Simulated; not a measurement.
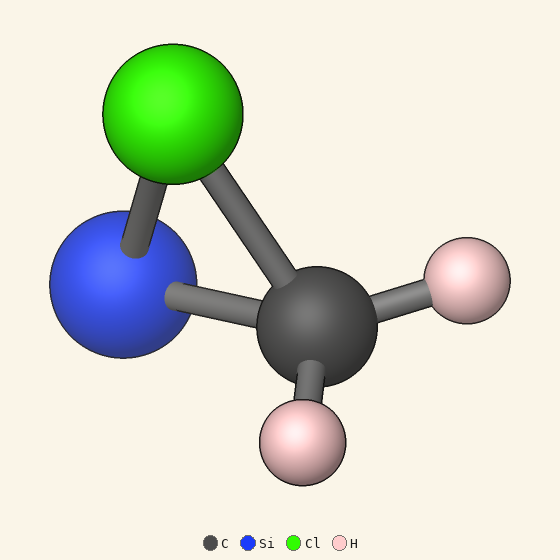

State: charge +1, singlet. The geometry was computed by an optimisation with PBE0-D4/def2-TZVP. No frequency run is at hand to confirm it as a minimum. Level of theory: RKS PBE0-D4/def2-TZVPP.

Predict the main results.

The species is CH2ClSi(+).
- HOMO energy (Kohn–Sham orbital): −14.22 eV
- LUMO energy (Kohn–Sham orbital): −8.91 eV
- HOMO–LUMO gap: 5.31 eV

Run time: the PBE0-D4/def2-TZVPP run behind this (5 atoms in its input) took 1.5 s of wall time on 2 threads of Arm Neoverse V1. The host was shared with other jobs. The program was a development build.
